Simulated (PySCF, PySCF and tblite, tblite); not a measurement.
# C₇H₉N: a scan of pyramidal angle, part 4 of 4

PySCF and tblite. Atoms count from 0.

### 18 Couplings, coordinate held at -26: B3LYP/pcJ-1+6-31G*

Job settings and geometry (Å):

```
{"job": {"kind": "j", "xc": "B3LYP", "basis": {"default": "6-31G*", "H": "pcJ-1", "N": "pcJ-1"}, "nuclei": ["H", "N"], "every": 2, "pop": false}, "charge": 0, "multiplicity": 1}
C      3.457965     0.290882    -0.298206
C      2.270296     0.127940    -0.230098
C      0.867958    -0.028316    -0.115696
C      0.257550    -1.148426    -0.508025
C     -1.227334    -1.343040    -0.378005
N     -1.858793    -0.346757     0.452253
C     -1.386037     0.989391     0.205277
C      0.118120     1.133327     0.488991
H      4.496719     0.418454    -0.367401
H      0.820021    -1.953652    -0.958184
H     -1.443750    -2.337330     0.020962
H     -1.676707    -1.288639    -1.382204
H     -1.951087    -0.592983     1.425987
H     -1.576140     1.210336    -0.850197
H     -1.961528     1.689299     0.814500
H      0.500520     2.071159     0.079769
H      0.299044     1.148546     1.569017
```

What it wrote:

```text
coarse grid: 14248 points
cycle   1  E = -326.8107682872  dE =  1.181e+00  |g| = 4.920e-01  |ddm| = 4.262e+00
cycle   2  E = -326.8119788608  dE = -1.211e-03  |g| = 5.082e-01  |ddm| = 1.104e+00
cycle   3  E = -326.8740744760  dE = -6.210e-02  |g| = 9.246e-02  |ddm| = 5.900e-01
cycle   4  E = -326.8756200132  dE = -1.546e-03  |g| = 3.145e-02  |ddm| = 1.164e-01
cycle   5  E = -326.8757697400  dE = -1.497e-04  |g| = 1.862e-02  |ddm| = 4.029e-02
cycle   6  E = -326.8758513073  dE = -8.157e-05  |g| = 5.449e-03  |ddm| = 2.068e-02
cycle   7  E = -326.8758584174  dE = -7.110e-06  |g| = 8.116e-04  |ddm| = 5.731e-03
final grid: 137800 points
cycle   8  E = -326.8283883591  dE = -4.497e-05  |g| = 6.694e-03  |ddm| = 4.000e-02
cycle   9  E = -326.8283810331  dE =  7.326e-06  |g| = 8.523e-03  |ddm| = 1.597e-02
cycle  10  E = -326.8283993371  dE = -1.830e-05  |g| = 1.962e-03  |ddm| = 1.035e-02
cycle  11  E = -326.8284002756  dE = -9.385e-07  |g| = 6.265e-04  |ddm| = 2.125e-03
cycle  12  E = -326.8284003685  dE = -9.292e-08  |g| = 1.564e-04  |ddm| = 7.947e-04
cycle  13  E = -326.8284003739  dE = -5.379e-09  |g| = 6.911e-05  |ddm| = 2.293e-04
cycle  14  E = -326.8284003751  dE = -1.210e-09  |g| = 1.642e-05  |ddm| = 7.771e-05
cycle  15  E = -326.8284003751  dE = -6.423e-11  |g| = 2.960e-06  |ddm| = 1.838e-05
converged SCF energy = -326.8284003751

Indirect spin-spin couplings (Hz)
  i      j    bonds     total        FC       PSO       DSO        SD
  5 N    9 H    3     -1.572    -1.714    -0.027     0.181    -0.012
  5 N   10 H    2     -0.667    -0.566    -0.154     0.046     0.007
  5 N   11 H    2     -2.941    -2.898    -0.099     0.023     0.034
  5 N   12 H    1    -82.856   -79.127    -2.972    -0.423    -0.334
  5 N   13 H    2     -2.423    -2.328    -0.119     0.014     0.010
  5 N   14 H    2     -1.350    -1.307    -0.091     0.042     0.006
  5 N   15 H    3     -1.992    -2.124    -0.029     0.175    -0.014
  5 N   16 H    3     -0.260    -0.213    -0.049     0.016    -0.014
  8 H    9 H    5      0.679     1.106     0.305    -0.732         -
  8 H   10 H    6     -1.550    -1.262     0.508    -0.796         -
  8 H   11 H    6     -2.243    -1.946     0.509    -0.806         -
  8 H   12 H    7     -0.253     0.010     0.511    -0.774         -
  8 H   13 H    6     -0.320    -0.043     0.469    -0.746         -
  8 H   14 H    6     -0.411    -0.128     0.558    -0.840         -
  8 H   15 H    5      0.194     0.512     0.344    -0.663         -
  8 H   16 H    5      0.650     0.996     0.466    -0.812         -
  9 H   10 H    3      5.431     5.414     0.233    -0.217         -
  9 H   11 H    3      2.645     2.807     0.565    -0.726         -
  9 H   12 H    4     -0.760    -0.306     1.222    -1.677         -
  9 H   13 H    5     -0.384     0.016     0.761    -1.162         -
  9 H   15 H    4     -2.138    -1.552     1.135    -1.721         -
  9 H   16 H    4     -4.021    -3.453     1.076    -1.644         -
 10 H   11 H    2    -20.741   -20.332     1.587    -1.996         -
 10 H   12 H    3      6.550     6.408     0.048     0.093         -
 10 H   13 H    4     -0.342     0.114     1.372    -1.829         -
 10 H   14 H    4      0.422     0.785     1.550    -1.913         -
 10 H   15 H    5      0.391     0.909     1.239    -1.758         -
 10 H   16 H    5      3.241     3.528     0.729    -1.016         -
 11 H   12 H    3      9.677    10.044     2.936    -3.303         -
 11 H   14 H    4     -0.542    -0.156     1.205    -1.590         -
 11 H   15 H    5      4.299     4.626     0.749    -1.076         -
 11 H   16 H    5      5.816     6.271     1.209    -1.664         -
 12 H   13 H    3     14.269    14.652     3.184    -3.567         -
 12 H   14 H    3      3.977     3.927     0.393    -0.343         -
 12 H   15 H    4     -1.062    -0.618     1.413    -1.857         -
 13 H   14 H    2    -14.546   -14.053     1.547    -2.039         -
 13 H   15 H    3      4.125     4.021    -0.076     0.181         -
 13 H   16 H    3     11.256    12.101     1.745    -2.590         -
 14 H   15 H    3      0.736     0.919     0.439    -0.622         -
 14 H   16 H    3      6.085     6.029     0.001     0.055         -
 15 H   16 H    2    -17.778   -17.589     1.741    -1.929         -
```

Wall time 30 s (1 thread of Intel Xeon 6975P-C, shared host); peak memory 1.1 GiB.

In short: HOMO -5.81 eV, LUMO -0.33 eV; dipole 0.63 D.

### 19 The scan in numbers

Job settings and geometry (Å):

```
{"job": {"smiles": "C#CC1=CCNCC1", "charge": 0, "mult": 1, "motion": "pyramidal angle", "what": "nitrogen in a ring", "atoms": [5], "drives": [{"terms": [["t", [12, 4, 6, 5], 0.3333333333333333], ["t", [4, 6, 12, 5], 0.3333333333333333], ["t", [6, 12, 4, 5], 0.3333333333333333]], "values": [-1.3, -1, -0.7, -0.35, 0, 0.35, 0.7, 1, 1.3], "scaled": true}], "study": "scan", "seed": 159, "jobs": [{"kind": "nmr", "xc": "B3LYP", "basis": "pcSseg-1", "solvent": "dimethylsulfoxide", "every": 1}, {"kind": "j", "xc": "B3LYP", "basis": {"default": "6-31G*", "H": "pcJ-1", "N": "pcJ-1"}, "nuclei": ["H", "N"], "every": 2}], "xc": "B3LYP", "basis": "pcSseg-1", "kind": "scan"}, "charge": 0, "multiplicity": 1}
C      3.449101     0.289177    -0.286688
C      2.262388     0.122281    -0.211262
C      0.859742    -0.034410    -0.103579
C      0.244974    -1.148926    -0.503318
C     -1.240293    -1.333958    -0.385840
N     -1.897535    -0.353352     0.462134
C     -1.396710     0.981329     0.192320
C      0.099895     1.122535     0.496061
H      4.487146     0.420695    -0.361540
H      0.803736    -1.959684    -0.948254
H     -1.465075    -2.334353    -0.005131
H     -1.686986    -1.261031    -1.388095
H     -1.725235    -0.579844     1.437994
H     -1.577509     1.188926    -0.866501
H     -1.974757     1.694293     0.785702
H      0.484942     2.063567     0.096709
H      0.265178     1.134784     1.579378
```

What it wrote:

```text
coordinate    xTB      DFT (kcal/mol)
    42.00    3.638    1.897
    34.60    1.358    0.310
    25.60    2.134    1.433
    13.40    4.739    4.149
     0.10    6.245    5.862
   -13.50    4.820    4.823
   -26.00    1.492    1.679
   -35.00    0.000    0.000
   -42.20    1.834    1.465
```

Shieldings (ppm) of atoms that vary much, hydrogens weighed ten times:

```tsv
coordinate (°)	DFT energy (kcal/mol)	N5	H12	C6	H11	C4
42.0	1.90	209.6	30.13	130.0	27.99	126.8
34.6	0.31	213.0	30.31	133.1	27.87	129.1
25.6	1.43	221.9	30.43	135.9	27.70	130.9
13.4	4.15	235.1	30.50	137.6	27.53	132.1
0.1	5.86	244.4	30.53	137.9	27.47	132.6
-13.5	4.82	243.5	30.59	136.7	27.64	132.3
-26.0	1.68	232.4	30.87	135.1	27.95	131.5
-35.0	0.00	219.6	31.05	133.4	28.10	129.8
-42.2	1.47	211.1	31.08	131.7	28.20	127.9
```

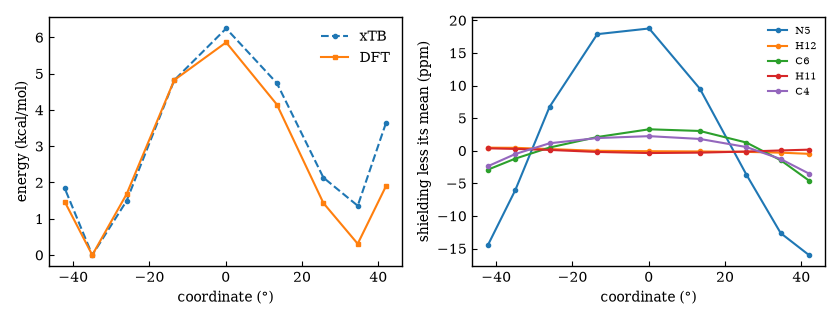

Energy and shieldings along the coordinate.

Couplings (Hz) that vary most among those listed at every point:

```tsv
coordinate (°)	N5–H12	H12–H13	H11–H12	H12–H14	N5–H15	H10–H12
42.0	-57.5	1.9	6.0	4.2	-5.8	1.2
25.6	-82.2	-0.8	2.3	5.9	-7.0	1.9
0.1	-105.7	2.8	-1.1	8.1	-5.4	6.1
-26.0	-82.9	14.3	9.7	4.0	-2.0	6.5
-42.2	-56.1	13.7	12.8	1.1	-0.9	3.8
```

### 20 What came out

This closing draws on all 4 parts.

```
                   quantity                        value
energy range along the scan  DFT 5.86, xTB 6.25 kcal/mol
             range of σ(N5)           209.6 to 244.4 ppm
```

**Reading.** The coupling N5–H12 swings from -105.7 to -56.1 Hz along the coordinate. The DFT energy changes by 5.86 kcal/mol over the points computed, against kT of 0.59 kcal/mol at 298 K.
